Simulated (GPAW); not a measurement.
# Eigenchannels: Al chain with one Si atom in line

The transmission of an Al chain with one Si atom in line is taken apart here into eigenchannels, independent ways through the junction (PBE in GPAW, DZP basis). They are numbered by size at each energy, so that one number can stand for different waves at different energies. Both spins are treated alike.

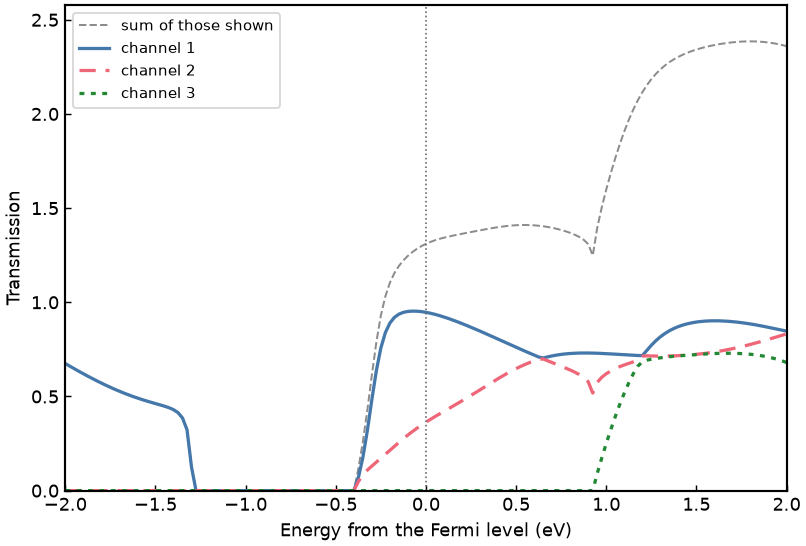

At the Fermi level channel 1, channel 2 and channel 3 pass 0.95, 0.36 and 0.00 of an electron wave for each spin; at low temperature one of them carries about 70 % of the current. In this window channel 2 passes more than a tenth only from −0.33 eV on. The leads are straight, evenly spaced chains, which a free chain of such atoms needn't be. Between the leads the chain isn't straight: an atom stands 0.7 Å off the axis.

Values given without a source come from calculations.

Run time: 64 s on 1 thread of Arm Neoverse V1, shared host (GPAW, transmission, PBE, LCAO, Al14Si, 15 atoms, k-mesh 1×1×2, basis dzp, transverse mesh 1×1).
